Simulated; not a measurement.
# AlH5: one candidate of a structure search

Where does this trial cell of AlH5 go when cell and atoms are let free?

Program: an electronic-structure code. Level of theory: DFT PBE, scalar-relativistic, plane waves, PAW. These are calculated values, not measurements.

## (1) The starting structure

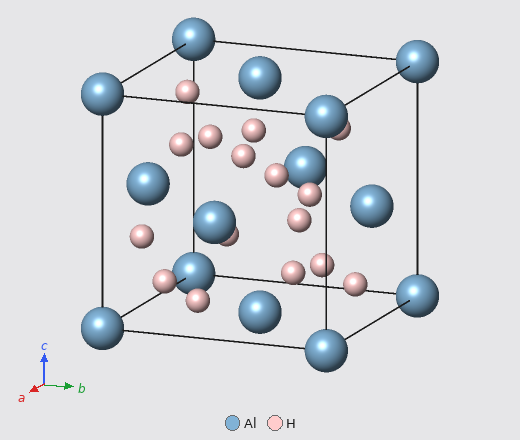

The starting structure, seen slightly off an axis (aluminium light blue, hydrogen pink). Atoms on the faces are drawn again on the opposite ones. The cell drawn here is the conventional one.

Coordinates:

```cif
data_structure
_symmetry_space_group_name_H-M 'P 1'
_symmetry_Int_Tables_number 1
_cell_length_a 4.2118
_cell_length_b 4.2118
_cell_length_c 4.2118
_cell_angle_alpha 60.000
_cell_angle_beta 60.000
_cell_angle_gamma 60.000
_cell_volume 52.83
loop_
_atom_site_label
_atom_site_type_symbol
_atom_site_fract_x
_atom_site_fract_y
_atom_site_fract_z
_atom_site_occupancy
Al1 Al 0.00000 0.00000 0.00000 1
H1 H 0.37500 0.37500 0.87500 1
H2 H 0.37500 0.87500 0.37500 1
H3 H 0.87500 0.37500 0.37500 1
H4 H 0.37500 0.37500 0.37500 1
H5 H 0.75000 0.75000 0.75000 1
```

The cell is invented: species swapped into a database cell of ErCu5 (F-43m, No. 216), with Al on the Er sites and H on the Cu sites. Lengths come from tabulated atomic sizes and are only a guess.

## (2) Probe: one point on a coarse mesh

input.yaml

```yaml
crystal:
  lattice:
    - [0.0, 2.97817831, 2.97817831]
    - [2.97817831, 0.0, 2.97817831]
    - [2.97817831, 2.97817831, 0.0]
  atoms:
    - { symbol: Al, position: [0.0, 0.0, 0.0] }
    - { symbol: H, position: [0.375, 0.375, 0.875] }
    - { symbol: H, position: [0.375, 0.875, 0.375] }
    - { symbol: H, position: [0.875, 0.375, 0.375] }
    - { symbol: H, position: [0.375, 0.375, 0.375] }
    - { symbol: H, position: [0.75, 0.75, 0.75] }
basis:
  ecutwfc: 420
kpoints:
  mp_grid: { grid: [6, 6, 6] }
hamiltonian:
  xc: pbe
scf:
  occupations: { method: gaussian, width: 0.1 }
  lower_state_search: "off"
output:
  forces: true
  stress: true
  eigenvalues: true
```

Command:

```bash
> dft run input.yaml --threads 1 --pin off --max-ram 2560MiB --backend cpu --events-out ev --progress --plain --runs-dir out
```

Log (excerpt; [...] marks lines left out):

```text
Warning: RAYON_NUM_THREADS=1 ignored (pool sized by the plan → 1); use --threads N
[...]
Pseudopotentials: kind: paw
Pseudopotential: Al, paw, valence charge 3, recommended cutoff 420 eV (normal), Al.paw
Pseudopotential: H, paw, valence charge 1, recommended cutoff 420 eV (normal), H.paw
Functional definition: PBE
[...]
Crystal: 6 atoms, lattice volume = 52.830 Å³
Basis set: ecut = 420 eV, 1037 PW (Γ), exchange–correlation on 60×60×60 points (8 copies of the dense FFT grid, shifted against one another)
Bands: 10, of which v1, the nominal top of the filled ones, is band 4 counted from 1 (3 counted from 0)
Symmetry: 24 space group operations
Space group: F-43m (ITA 216), of the structure as read, at distance tolerance 3.8e-5 Å
[...]
Entropy (-TS):   -0.009269 eV (-1.545 meV/atom)
Fermi energy:    1.158247 eV
[...]
--- Forces (eV/Å), atoms counted from 1 ---
  atom   1  Al     0.00000000    -0.00000000     0.00000000
  atom   2  H      0.01185175     0.01185175    -0.01185175
  atom   3  H      0.01185175    -0.01185175     0.01185175
  atom   4  H     -0.01185175     0.01185175     0.01185175
  atom   5  H     -0.01185175    -0.01185175    -0.01185175
  atom   6  H     -0.00000000    -0.00000000     0.00000000
[...]
--- Stress (GPa, compression-positive) ---
      -19.601170      -0.000000       0.000000
        0.000000     -19.601170       0.000000
        0.000000       0.000000     -19.601170
  P = ⅓ Tr σ = -19.6012 GPa (-196.012 kbar)
--- Band table (eV; the first three rows and the last of 16) ---
  k-point 0: bands = ["-7.8389", "1.4089", "1.9172", "1.9172", "1.9172", "4.7909", "5.5912", "5.5912", "5.5912", "9.1936"]
[...]
```

It took 1.4 s on 1 thread of Intel Xeon at 2.70GHz, shared host; peak memory 0.3 GiB.

From the probe: pressure -19.6 GPa, largest force 0.02 eV/Å, gap on this mesh none (metal). A guess like this is first relaxed loosely on the coarse mesh.

(Continued in part 2 of 3.)
